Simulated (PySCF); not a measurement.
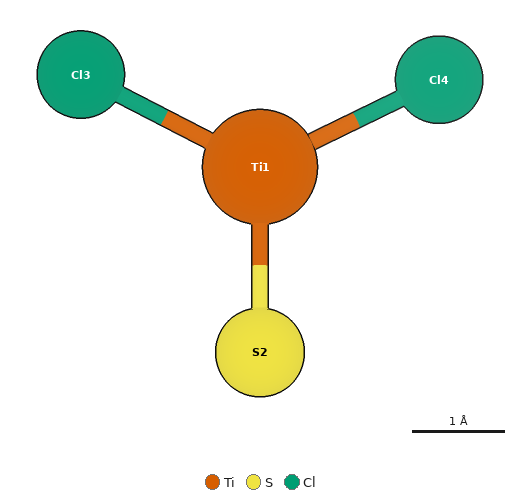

**Figure 1.** The structure as given in the input (ball-and-stick view, seen on its broad side; atoms are numbered from 1 in the order of the input). Sticks mark near contacts. Bond lengths as drawn: Cl–Ti 2.20 Å and S–Ti 2.04 Å.

## Run report: TiSCl2, frequency calculation

- system: TiSCl2
- method: RKS-based PBE0, Ti def2-TZVP, S def2-TZVP, Cl def2-TZVP; non-relativistic Hamiltonian; density fitting (PySCF 2.14.0)

### Input file
```python
from pyscf import gto, scf, dft
mol = gto.M(atom='''
Ti    -0.025858     0.000000     0.000000
S     -2.067606     0.000000     0.000000
Cl     0.962839     1.965318     0.000000
Cl     0.962839    -1.965318     0.000000''',
    basis={'Ti': 'def2-TZVP', 'S': 'def2-TZVP', 'Cl': 'def2-TZVP'},
    charge=0, spin=0)
mf = dft.RKS(mol, xc='PBE0')
mf.grids.atom_grid = (75, 302)
aux = {'Ti': 'def2-universal-JKFIT', 'S': 'def2-universal-JKFIT', 'Cl': 'def2-universal-JKFIT'}
mf = mf.density_fit(auxbasis=aux)
mf.conv_tol = 1e-09
mf.diis_space = 10
mf.max_cycle = 60
mf.verbose = 4
mf.kernel()
```

The script is an equivalent of the set-up of the self-consistent field. The run itself was carried out by a driver, which started from the orbitals of the step before it where there was one and computed the further properties.

Run on 4 threads of Arm Neoverse V2, 24 GiB of memory available, shared host.

Launched with:
```bash
OMP_NUM_THREADS=4 python axn.py task.json out
```

### Output
```
init E= -2167.61848468301
  HOMO = -0.295509795091447  LUMO = -0.148801156046512  gap/eV = 3.99215
cycle= 1 E= -2167.61848468301  delta_E= 2.73e-12  |g|= 7.3e-07  |ddm|= 8.15e-07
  HOMO = -0.295509922290784  LUMO = -0.148801021074425  gap/eV = 3.99215
Extra cycle  E= -2167.61848468302  delta_E= -1e-11  |g|= 3.1e-06  |ddm|= 2.11e-06
converged SCF energy = -2167.61848468302
```

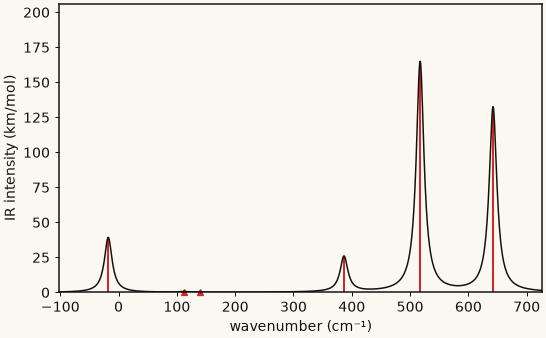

**Figure 2.** Harmonic infrared spectrum, unscaled: sticks (degenerate modes added up, dark ones marked on the axis) with a Lorentzian envelope of 16 cm⁻¹ full width, scaled to the tallest stick; imaginary modes are drawn at negative wavenumbers. 6 modes from 18i to 642 cm⁻¹, 1 imaginary beyond 8i (18i cm⁻¹): not a clean minimum; so soft a mode can be a shallow saddle, an incomplete relaxation or noise of the force constants. The strongest line is at 517 cm⁻¹ (165 km/mol). All modes, in cm⁻¹ (km/mol): 18i (39), 113 (0.5), 139 (0.1), 387 (25), 517 (165), 642 (132).

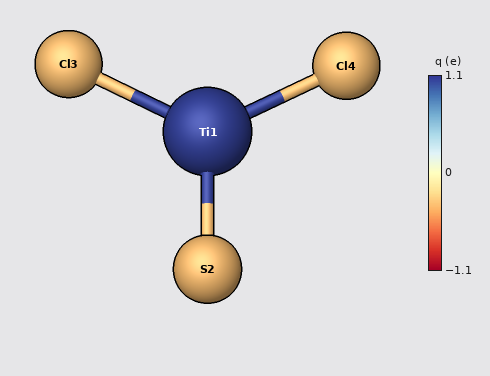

**Figure 3.** Mulliken charges, as the colour of each atom (ball-and-stick view, seen at a tilt; atoms are numbered from 1 in the order of the input; Mulliken charges depend strongly on the basis). By element: Ti +1.05, S −0.35 and Cl −0.35 e.

### Results in brief

- outcome: converged
- total energy: −2167.618485 hartree
- HOMO: −8.04 eV
- LUMO: −4.05 eV
- zero-point energy: 0.004095 hartree
- dipole moment: 0.78 D
- wavenumbers, lowest and highest: 18i and 642 cm⁻¹
- wall time: 48 s (CPU time 2.6 min)
- peak memory: 1.7 GiB

Checks after the run noted: a mode under 25 cm-1 is near the numerical noise.
